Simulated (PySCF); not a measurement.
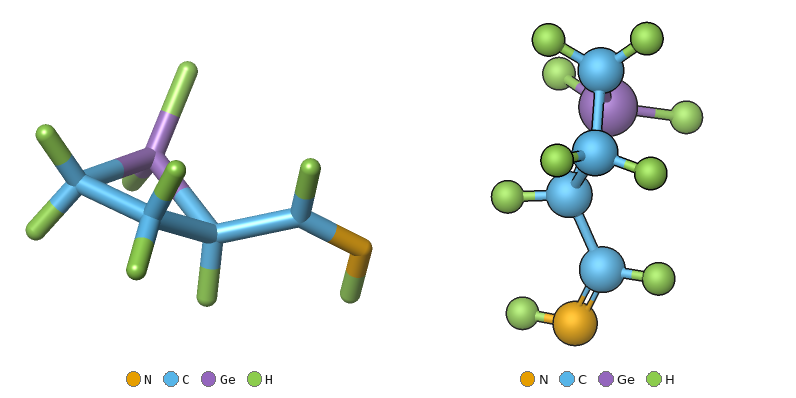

Two views of one molecule.

Computed geometry: GFN2-xTB optimisation. No frequency run is at hand to confirm it as a minimum.

Question: What is the molecular formula?

Answer: C₄H₉GeN, 15 atoms: 4 carbon, 9 hydrogen, 1 germanium and 1 nitrogen.

Question: Which point group does it belong to?

Answer: C1.

Question: Name some functional groups or characteristic bonds that it holds.

Answer: Among them: imine.

Question: Count the bonded pairs by element.

Answer: 6 C–H, 3 C–C, 2 C–Ge, 2 Ge–H, 1 N–H, 1 C–N.

More results for the same structure follow; atom numbers are the same in all pictures, views and colours differ.

**Geometry**

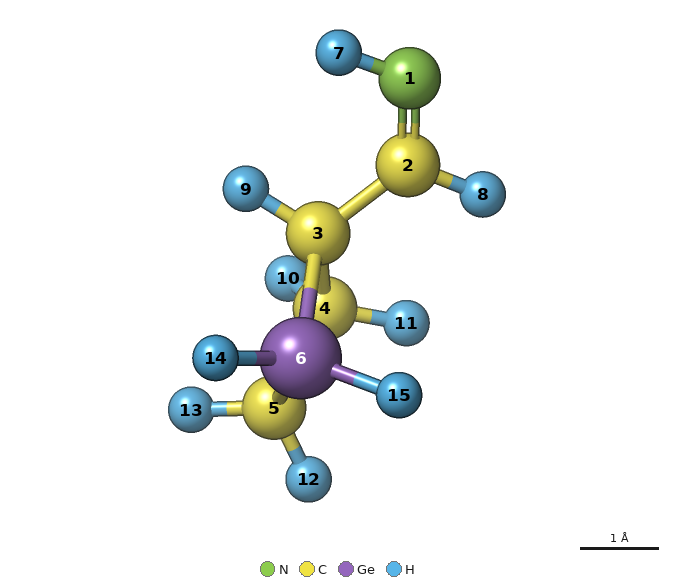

Numbered structure. No frequency run is at hand to confirm it as a minimum.

What are the angles N1–C2–C3, C2–C3–Ge6, C2–C3–H9, C3–C2–H8, C3–C4–H10, C3–C4–H11, C3–Ge6–C5, C3–Ge6–H14, C3–Ge6–H15, C4–C5–H13, C5–Ge6–H14, Ge6–C5–H13?

```json
{"angle": "N1–C2–C3", "degrees": "128.4"}
{"angle": "C2–C3–Ge6", "degrees": "117.5"}
{"angle": "C2–C3–H9", "degrees": "110.7"}
{"angle": "C3–C2–H8", "degrees": "115.7"}
{"angle": "C3–C4–H10", "degrees": "113.4"}
{"angle": "C3–C4–H11", "degrees": "109.3"}
{"angle": "C3–Ge6–C5", "degrees": "73.4"}
{"angle": "C3–Ge6–H14", "degrees": "119.5"}
{"angle": "C3–Ge6–H15", "degrees": "115.0"}
{"angle": "C4–C5–H13", "degrees": "111.4"}
{"angle": "C5–Ge6–H14", "degrees": "121.3"}
{"angle": "Ge6–C5–H13", "degrees": "111.5"}
```

**NMR shielding**

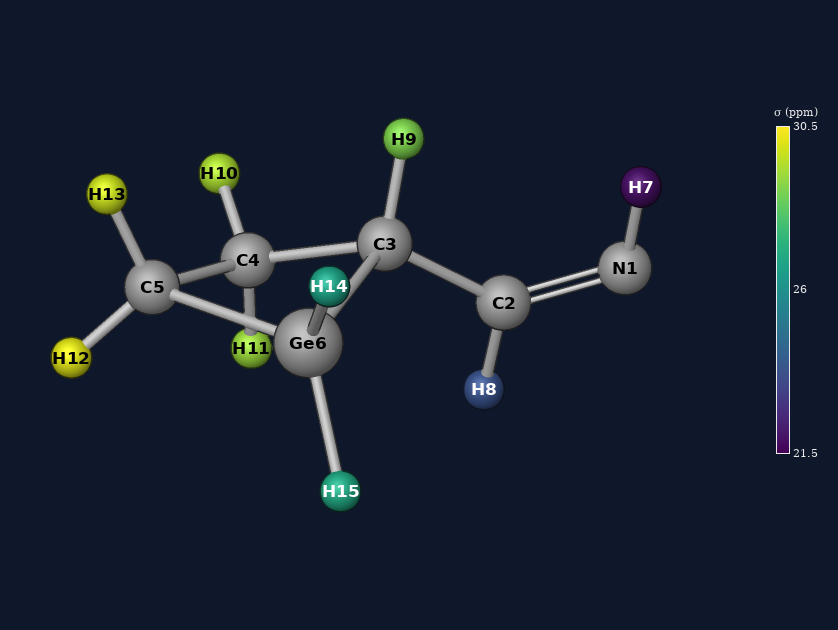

Atoms are coloured by their isotropic NMR shieldings (H only, the others grey). No frequency run is at hand to confirm it as a minimum. Method: GIAO PBE0/pcSseg-1 NMR shielding, non-relativistic, gas phase (PySCF 2.14.0).

List the isotropic NMR shieldings of the H atoms.

```csv
atom,σ (ppm)
H7,21.91
H8,23.79
H9,28.75
H10,29.34
H11,29.16
H12,30.08
H13,29.77
H14,26.71
H15,26.92
```

**Electronic properties**

No frequency run is at hand to confirm it as a minimum. Level of theory: PBE0/pcSseg-1, gas phase (PySCF 2.14.0).

Question: What is the HOMO energy (Kohn–Sham orbital)?

Answer: −7.01 eV.

Question: Give the LUMO energy (Kohn–Sham orbital) at this level.

Answer: −0.31 eV.

Question: What is the dipole moment?

Answer: 3.04 D.

**Bond orders**

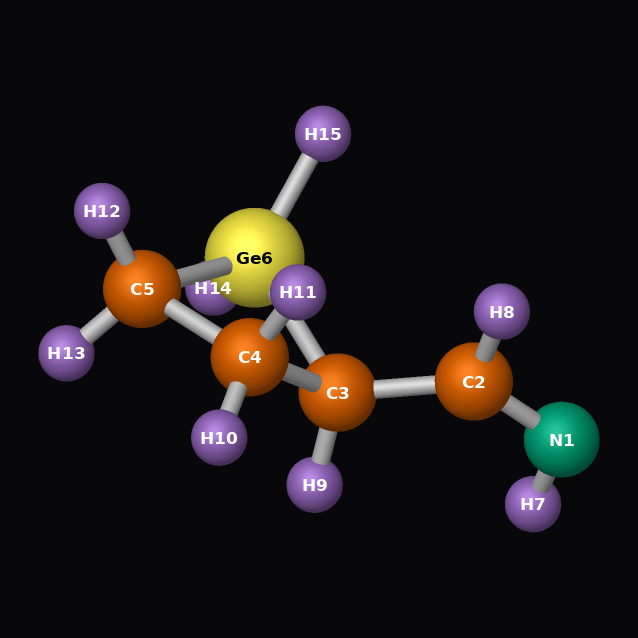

Every bond is drawn as one stick. No frequency run is at hand to confirm it as a minimum. Level of theory: PBE0/pcSseg-1 (PySCF 2.14.0).

Question: Which bond between heavy atoms has the highest Mayer bond order?

Answer: N1–C2, 2.05, at a length of 1.258 Å.

List the Mayer bond orders of N1–C2, C2–C3, C3–C4, C3–Ge6, C4–C5, C5–Ge6 (bonds between heavy atoms, one of each equivalent set).

```
  bond  Mayer order  length (Å)
 N1–C2         2.05       1.258
 C2–C3         0.98       1.475
 C3–C4         0.94       1.540
C3–Ge6         0.87       2.025
 C4–C5         0.99       1.541
C5–Ge6         0.97       1.992
```

The geometry is semi-empirical. Around Ge such bond lengths and angles can be off by a tenth of an ångström or more and by several degrees, and values that hang on the shape move with them.

Time and hardware: the PBE0/pcSseg-1 NMR shielding run behind this (15 atoms in its input) needed 20 s (wall time) on one thread (processor not recorded).
